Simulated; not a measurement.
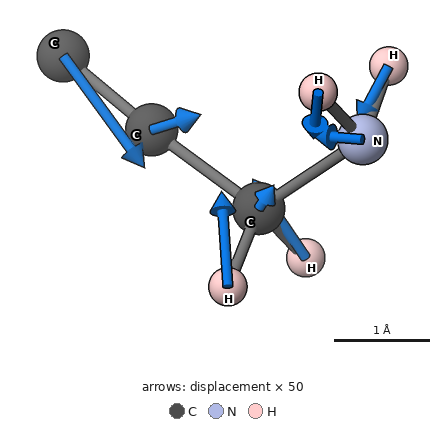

A relaxation of C$_{3}$H$_{4}$N (charge −1). The starting structure is drawn; blue arrows show the displacements, magnified 50 times. The two geometries are superimposed by the best rigid fit.

A ball-and-stick model, seen at a tilt.



Level of theory: RKS PBE0-D4/def2-TZVPD. (force threshold 0.005 eV/Å; at most 200 steps)

> What did the optimiser do to the structure, and how much energy did it gain?

A C atom moves most after the best rigid fit: 0.030 Å. Largest moves by element: C 0.030 Å, H 0.022 Å, N 0.012 Å. Some distances before and after: C–C 1.261 → 1.240 Å, C–H 1.117 → 1.100 Å, C–N 1.501 → 1.485 Å, H–N 1.030 → 1.017 Å. After 7 accepted moves (8 points after the start) the energy has fallen by 3.83 kJ/mol. The largest force component goes from 1.1 to 0.0036 eV/Å. The line search rejected the trial step at point 3 of the run, counted from 0. The run took 31 s on 2 threads of Arm Neoverse V2, on a shared host.
